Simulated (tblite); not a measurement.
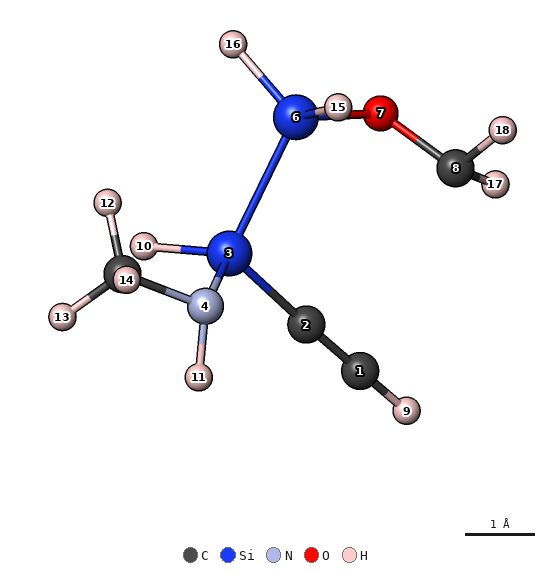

Starting structure of C₄H₁₀NOSi₂ (multiplicity 2). The picture is a ball-and-stick view, seen at a tilt.

Computed with tblite 0.8.0, GFN2-xTB geometry optimisation, gas phase.

```xyz
18

C     0.9441   -2.8732    0.0925
C     0.3097   -1.8471   -0.1041
Si   -0.5885   -0.2982   -0.3798
N    -1.7142   -0.0111    0.9618
C    -2.7885    0.8893    0.6272
Si    0.9235    1.3418   -0.5652
O     2.4250    0.5332   -0.8992
C     2.9299   -0.0635    0.2826
H     1.4979   -3.7622    0.2506
H    -1.3672   -0.4584   -1.6189
H    -2.1537   -0.9197    1.2687
H    -2.4792    1.6146   -0.1499
H    -3.6829    0.3326    0.2375
H    -3.1445    1.4344    1.5364
H     1.0635    2.1107    0.6803
H     0.6537    2.1621   -1.7294
H     3.6502   -0.8452   -0.0136
H     3.5124    0.6663    0.8862
```

What does the optimiser find from here?

Answer. Over 208 geometry steps the energy falls by 100.9 kJ/mol. The largest move after the best rigid fit is that of H17, 1.76 Å. Largest moves by element: H 1.76 Å, C 1.03 Å, O 0.61 Å, Si 0.50 Å, N 0.48 Å. Some distances before and after: Si6–O7 1.738 → 1.635 Å, O7–C8 1.417 → 1.332 Å, Si3–Si6 2.238 → 2.313 Å, Si3–N4 1.775 → 1.725 Å. Bond angles that change, for instance: Si6–O7–C8 110.1° → 133.7°, H17–C8–H18 105.6° → 122.1°, Si3–N4–C5 113.5° → 123.9°. Among other motions, groups turn about Si3–Si6 by about 40°.

Final geometry:

```xyz
18

C     0.7664   -2.9507    0.9445
C     0.2343   -1.9890    0.4567
Si   -0.4834   -0.4631   -0.3277
N    -1.9261   -0.2084    0.5834
C    -2.7856    0.9377    0.4257
Si    0.8670    1.3973   -0.0753
O     2.3069    1.1242   -0.8004
C     3.2425    0.1864   -0.6636
H     1.2138   -3.7998    1.3780
H    -0.7145   -0.8740   -1.7398
H    -2.4466   -1.0252    0.8660
H    -2.1736    1.8177    0.2319
H    -3.4946    0.8246   -0.4038
H    -3.3567    1.1083    1.3408
H     1.1033    1.7578    1.3339
H     0.5161    2.6100   -0.8159
H     4.0154    0.1694   -1.4067
H     3.1068   -0.6168    0.0358
```

The end point in the same view:

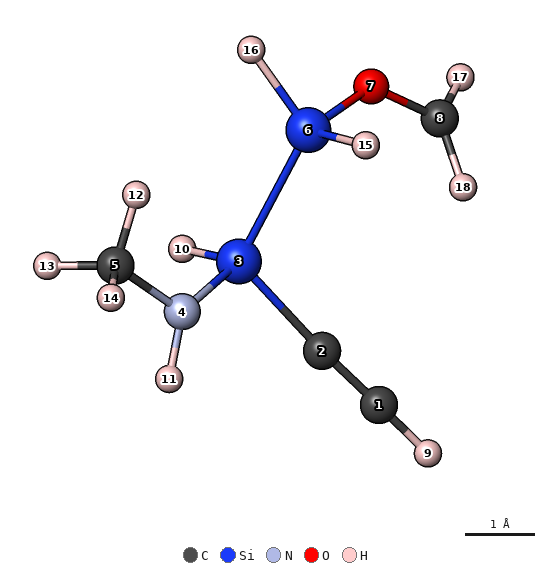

Run time: the GFN2-xTB geometry optimisation behind this (18 atoms in its input) took 1.9 s (wall time) on one thread of Arm Neoverse V1, with a peak memory of 0.18 GiB. The host was shared, so the time is rough.
